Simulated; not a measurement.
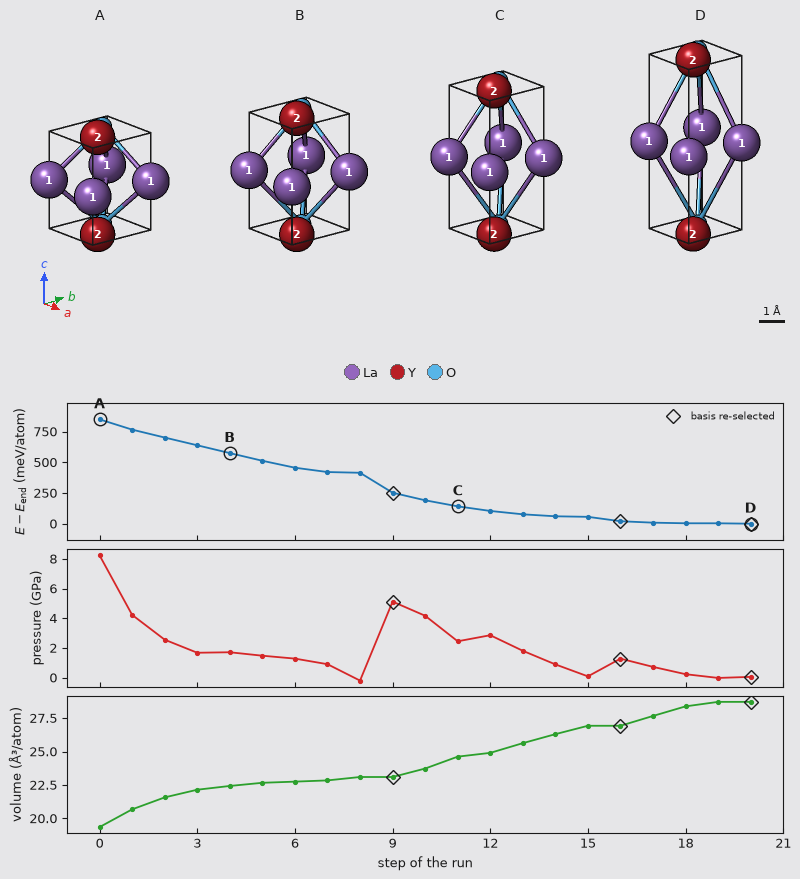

Frames of a relaxation of crystalline LaYO (a generated structure, set up in P-6m2) (coarse preliminary run), marked on the history of the run. The picture is a ball-and-stick view of the cell of the calculation, seen slightly off an axis.

These are results of DFT PBE, scalar-relativistic, plane waves, PAW, not measurements. (plane-wave cutoff 420 eV; k-point mesh 6 × 6 × 4; occupations gaussian; smearing width 0.1 eV; no spin polarisation; cell and atoms relaxed; force threshold 0.04 eV/Å; at most 70 steps)

Q: Describe the path.

A: The atoms keep their places relative to the cell (all moves are under 0.005 Å). Cell: a = b 4.108 → 3.737 Å (−9.0 %), c 3.973 → 7.123 Å (+79.3 %). Volume +48.4 %. Near-neighbour distances that change, for instance: La–O 3.094 → 4.164 Å, La–Y 3.094 → 4.164 Å, O–Y 2.372 → 2.157 Å. The space group stays P-6m2 (No. 187). The energy falls by 849 meV per atom in 17 accepted moves (20 points after the start). All forces vanish by symmetry, so only the cell relaxes. Pressure: 8.23 GPa at the start and 0.05 GPa at the end. At 3 points the geometry stayed and the basis and grid were re-selected for the new cell (energy shift of 162 meV per atom at most each time). Cost: 38 s on 1 thread of Intel(R) Xeon(R) Platinum 8559C (Emerald Rapids), with other jobs on the host, peak memory 0.46 GiB. Energy changes below include the shifts from bases selected anew. From step 0 to 4: volume +15.9 %, energy −274 meV per atom. From step 4 to 11: volume +9.8 %, energy −433 meV per atom. From step 11 to 20: volume +16.6 %, energy −141 meV per atom.

```
step  E − E(0), meV/atom  pressure, GPa  volume, Å³/atom                      note
   0                0.00           8.23           19.352                          
   1              -83.51           4.22           20.677                          
   2             -147.90           2.55           21.571                          
   3             -210.98           1.68           22.145                          
   4             -274.49           1.71           22.426                          
   5             -337.02           1.48           22.663                          
   6             -393.52           1.28           22.750                          
   7             -428.76           0.90           22.842                          
   8             -434.69          -0.20           23.096                          
   9             -597.08           5.12           23.096  same geometry, new basis
  10             -658.71           4.17           23.729                          
  11             -707.97           2.45           24.618                          
  12             -745.53           2.86           24.900                          
  13             -772.81           1.81           25.627                          
  14             -788.94           0.89           26.299                          
  15             -793.37           0.09           26.926                          
  16             -829.18           1.28           26.926  same geometry, new basis
  17             -840.87           0.72           27.661                          
  18             -845.84           0.23           28.378                          
  19             -845.97          -0.02           28.714                          
  20             -849.29           0.05           28.714  same geometry, new basis
```

Limits of the set-up: the k-point mesh may be coarse for a cell with partly filled bands.
